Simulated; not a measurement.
# triplet C4H4O2: levels of theory compared

Wanted: a comparison of 6 runs (UHF/6-31G*, U-revPBE/6-31G*, U-wB97X/6-31G*, UPBE/6-31G*, RPA@PBE0/6-31G*, UMP2/6-31G*) of triplet C4H4O2. 

The results are computed with an electronic-structure code.

53 further runs of the same task are left out: 53 set aside as unsound or not needed. Runs told in other sessions of the task aren't counted.

## 1. Starting point

C4H4O2: 10 atoms, total charge 0, spin state triplet. As SMILES of the parent species, `C=C1CC(=O)O1`. The shape is that of a PBE0-D4/def2-TZVP optimisation. That shape belongs to the parent species and isn't relaxed for this state.

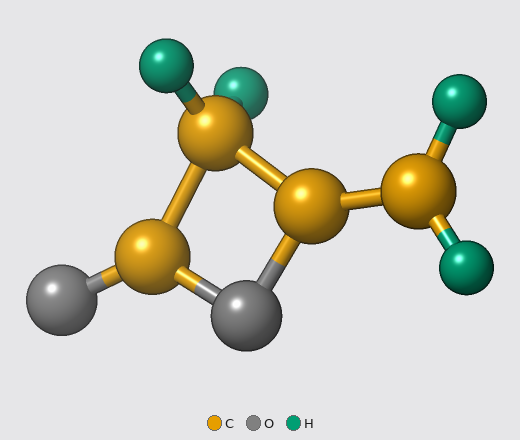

Viewed from a chosen angle; carbon amber, oxygen grey, hydrogen teal.

## 2. A single-point energy at UHF/6-31G(d) (spherical functions) (run 1)

Contents of input.yaml:

```yaml
crystal:
  periodic: [false, false, false]
  atoms:
    - {symbol: C, position_ang: [-0.423440, -1.698760, 0.331040]}
    - {symbol: C, position_ang: [-0.251690, -0.429010, 0.037440]}
    - {symbol: C, position_ang: [0.810580, 0.627660, 0.086270]}
    - {symbol: C, position_ang: [-0.293510, 1.489720, -0.502350]}
    - {symbol: O, position_ang: [-0.471460, 2.597690, -0.863070]}
    - {symbol: O, position_ang: [-1.202150, 0.444380, -0.505290]}
    - {symbol: H, position_ang: [0.393710, -2.270090, 0.748410]}
    - {symbol: H, position_ang: [-1.373830, -2.186920, 0.161940]}
    - {symbol: H, position_ang: [1.143130, 0.938730, 1.076680]}
    - {symbol: H, position_ang: [1.668670, 0.486610, -0.571060]}
basis:
  gaussian: {orbitals: 6-31G_st_-spherical.json}
magnetization: {spin_polarized: true, initial_magnetization: 2}
hamiltonian: {xc: hf}
accuracy: high
output: {orbitals: {seedname: orbitals}}
```

The basis set 6-31G* is read from a file made from the Basis Set Exchange's data (not shown).

Launch:

```bash
$ dft run input.yaml --threads 1 --pin off --max-ram 3480MiB --events-out events.jsonl --progress --plain --runs-dir runs
```

Output:

```text
Warning: RAYON_NUM_THREADS=1 ignored (pool sized by the plan → 1); use --threads N
Functional definition: HF
  name "HF"
  exchange = exact_x
  correlation = 0
2201 factors; integrals over basis functions are off by at most 8.8e-9 eV
mean field evaluation 1: about -8246.2911 eV, gradient 3.3e1 eV
mean field evaluation 2: about -8246.4164 eV, gradient 3.3e1 eV
mean field evaluation 4: about -8251.7430 eV, gradient 5.8e0 eV
mean field evaluation 8: about -8252.1056 eV, gradient 8.9e-1 eV
mean field evaluation 16: about -8252.5748 eV, gradient 6.2e-1 eV
mean field evaluation 32: about -8253.4953 eV, gradient 1.9e-4 eV
mean field evaluation 64: about -8253.4500 eV, gradient 4.3e-1 eV
mean field evaluation 96: about -8252.6624 eV, gradient 9.4e-1 eV
mean field evaluation 128: about -8249.4550 eV, gradient 2.2e1 eV
mean field evaluation 160: about -8251.2090 eV, gradient 1.5e1 eV
mean field -8254.53386937 eV, -303.3485245752 hartree, gradient 7.8e-8 eV, S^2 2.023381; 1 other end points of the search recorded, 0 dependent functions left out
reference -8254.53386937 eV, -303.3485245752 hartree; 23, 21 occupied and 69, 71 virtual orbitals, 2201 factors
Total energy: -8254.53386937 eV, -303.3485245752 hartree
```

It took 15 s on 1 thread of Arm Neoverse V1, shared host; peak memory 0.47 GiB.

## 3. A single-point energy at U-revPBE/6-31G(d) (spherical functions) (run 2)

Contents of run.yaml:

```yaml
crystal:
  periodic: [false, false, false]
  atoms:
    - {symbol: C, position_ang: [-0.423440, -1.698760, 0.331040]}
    - {symbol: C, position_ang: [-0.251690, -0.429010, 0.037440]}
    - {symbol: C, position_ang: [0.810580, 0.627660, 0.086270]}
    - {symbol: C, position_ang: [-0.293510, 1.489720, -0.502350]}
    - {symbol: O, position_ang: [-0.471460, 2.597690, -0.863070]}
    - {symbol: O, position_ang: [-1.202150, 0.444380, -0.505290]}
    - {symbol: H, position_ang: [0.393710, -2.270090, 0.748410]}
    - {symbol: H, position_ang: [-1.373830, -2.186920, 0.161940]}
    - {symbol: H, position_ang: [1.143130, 0.938730, 1.076680]}
    - {symbol: H, position_ang: [1.668670, 0.486610, -0.571060]}
basis:
  gaussian:
    orbitals: 6-31G_st_-spherical.json
magnetization:
  spin_polarized: true
  initial_magnetization: 2
hamiltonian:
  xc: {name: revPBE}
accuracy: high
output:
  orbitals: {seedname: orbitals}
```

The basis set 6-31G* is read from a file made from the Basis Set Exchange's data (not shown).

Launch:

```bash
$ dft run run.yaml --threads 1 --pin off --max-ram 3480MiB --events-out events.jsonl --progress --plain --runs-dir runs
```

Output:

```text
Warning: RAYON_NUM_THREADS=1 ignored (pool sized by the plan → 1); use --threads N
Functional definition: revPBE
  name "revPBE"
  parameter kappa = 1.245
  parameter beta = 0.06672455060314922
  exchange = pbe_x(kappa = kappa, mu = beta*pi^2/3)
  correlation = pbe_c(beta = beta)
2201 factors; integrals over basis functions are off by at most 8.8e-9 eV
mean field evaluation 1: about -8291.5194 eV, gradient 4.1e1 eV
mean field evaluation 2: about -8263.2705 eV, gradient 8.5e1 eV
mean field evaluation 4: about -8297.7145 eV, gradient 1.7e1 eV
mean field evaluation 8: about -8299.0261 eV, gradient 3.3e0 eV
mean field evaluation 16: about -8299.0620 eV, gradient 3.8e-3 eV
mean field evaluation 32: about -8297.1605 eV, gradient 1.5e1 eV
mean field evaluation 64: about -8298.3794 eV, gradient 1.1e0 eV
mean field -8299.06201566 eV, -304.9849037692 hartree, gradient 6.3e-8 eV, S^2 2.005751; 5 other end points of the search recorded, 0 dependent functions left out
reference -8299.06201830 eV, -304.9849038662 hartree; 23, 21 occupied and 69, 71 virtual orbitals, 2201 factors
Total energy: -8299.06201830 eV, -304.9849038662 hartree
```

It took 23 s on 1 thread of Arm Neoverse V1, shared host; peak memory 0.32 GiB.

Runs 3 to 5 aren't shown in full; the table further down has their settings and results.

## 4. The energy at UMP2/6-31G(d) (spherical functions) (run 6)

Changes to run.yaml since step 3:

```diff
@@ -14,11 +14,5 @@
 basis:
-  gaussian:
-    orbitals: 6-31G_st_-spherical.json
-magnetization:
-  spin_polarized: true
-  initial_magnetization: 2
-hamiltonian:
-  xc: {name: revPBE}
+  gaussian: {orbitals: 6-31G_st_-spherical.json}
+magnetization: {spin_polarized: true, initial_magnetization: 2}
+correlation: {method: mp2, frozen_orbitals: {C: 1, H: 0, O: 1}}
 accuracy: high
-output:
-  orbitals: {seedname: orbitals}
```

The basis set 6-31G* is read from a file made from the Basis Set Exchange's data (not shown).

Launch:

```bash
$ dft run run.yaml --threads 1 --pin off --max-ram 3480MiB --events-out events.jsonl --progress --plain --runs-dir runs
```

Output, shortened:

```text
Warning: RAYON_NUM_THREADS=1 ignored (pool sized by the plan → 1); use --threads N
[... 2 set-up lines as earlier in the session ...]
[...]
2201 factors; integrals over basis functions are off by at most 8.8e-9 eV
[...]
mean field -8254.53386937 eV, -303.3485245752 hartree, gradient 3.5e-8 eV, S^2 2.023381; 10 other end points of the search recorded, 0 dependent functions left out
6 core orbitals not correlated: weight in the atoms' cores, before any rotation towards them, 1.000 or more for the frozen orbitals, at most 0.000 for the correlated occupied ones
reference -8254.53386937 eV, -303.3485245752 hartree; 17, 15 occupied and 69, 71 virtual orbitals, 2201 factors
second order -21.74238185 eV of doubles, -0.00000000 eV of singles
Total energy: -8276.27625122 eV, -304.1475423708 hartree
```

Wall time 19 s (1 thread of Arm Neoverse V1, shared host); peak memory 0.49 GiB.

## 5. Overview of the runs

| run | level | frozen core orbitals | energy (Eh) | HOMO energy (eV) | ⟨S²⟩ | wall time |
| --- | --- | --- | --- | --- | --- | --- |
| 1 | UHF/6-31G* (spherical functions) | – | -303.348525 | -6.48 | 2.023 | 15 s |
| 2 | U-revPBE/6-31G* (spherical functions) | – | -304.984904 | -1.48 | 2.006 | 23 s |
| 3 | U-wB97X/6-31G* (spherical functions) | – | -304.988360 | -5.15 | 2.008 | 54 s |
| 4 | UPBE/6-31G* (spherical functions) | – | -304.715902 | -1.51 | 2.005 | 23 s |
| 5 | RPA@PBE0/6-31G* (spherical functions) | 6 | -304.447518 | – | 2.008 | 51 s |
| 6 | UMP2/6-31G* (spherical functions) | 6 | -304.147542 | – | 2.023 | 19 s |

## 6. Results

```
                                          quantity          value
                               run 6: total energy  -304.14754 Eh
run 6: correlation energy (6 core orbitals frozen)     -799.0 mEh
          run 6: ⟨S²⟩ of the reference determinant          2.023
```

**Reading.** Totals of different functionals can't be ranked against each other. All runs together took 3.1 min, the longest 54 s.
